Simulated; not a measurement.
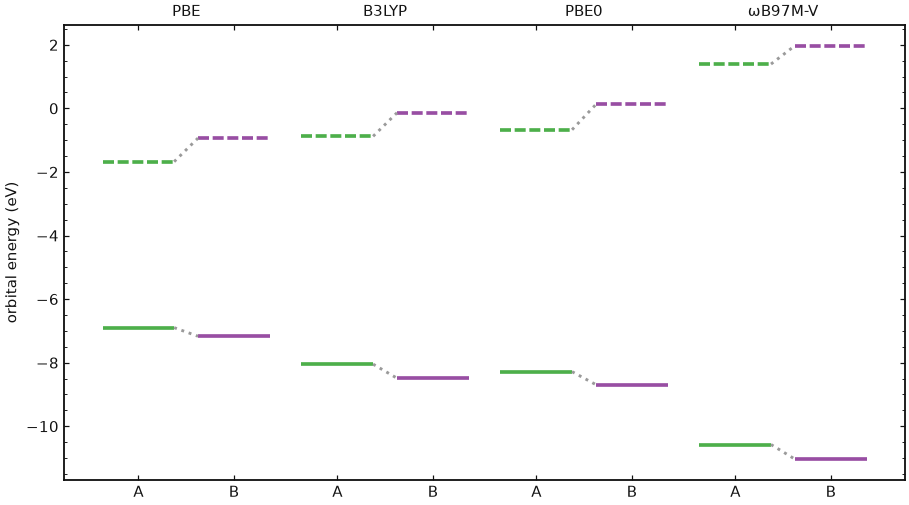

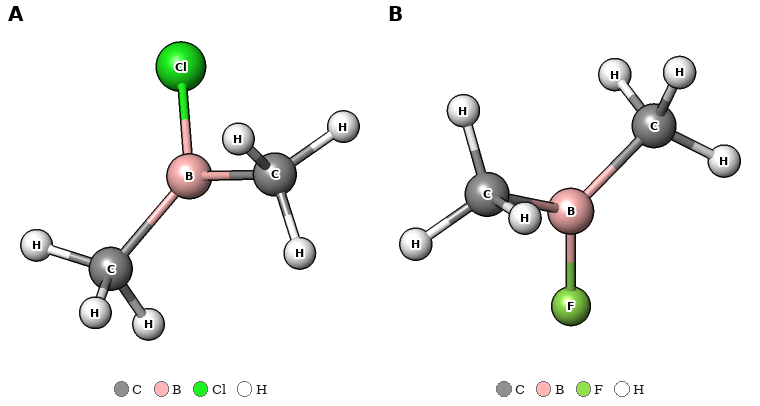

One change: A, C₂H₆BCl (SMILES CB(C)Cl), becomes B, C₂H₆BF (SMILES CB(C)F). Cl on B is replaced by F. HOMO (solid) and LUMO (dashed) computed in def2-TZVPP at PBE0-D4/def2-TZVP geometries, both minima by their frequencies, gas phase. Empty levels above zero depend strongly on the basis.

What does the change do to HOMO and LUMO?

PBE: the HOMO falls by 0.27 eV, the LUMO rises by 0.74 eV, and the separation goes from 5.22 to 6.23 eV. B3LYP: the HOMO falls by 0.44 eV, the LUMO rises by 0.74 eV, and the separation goes from 7.17 to 8.35 eV. PBE0: the HOMO falls by 0.41 eV, the LUMO rises by 0.80 eV, and the separation goes from 7.61 to 8.82 eV. ωB97M-V: the HOMO falls by 0.46 eV, the LUMO rises by 0.58 eV, and the separation goes from 11.97 to 13.01 eV.

Do the functionals agree on the effect?

They agree on the direction for both levels; the HOMO shift lies between −0.46 and −0.27 eV and the LUMO shift between 0.58 and 0.80 eV, while the separations themselves differ by up to 6.8 eV between functionals.
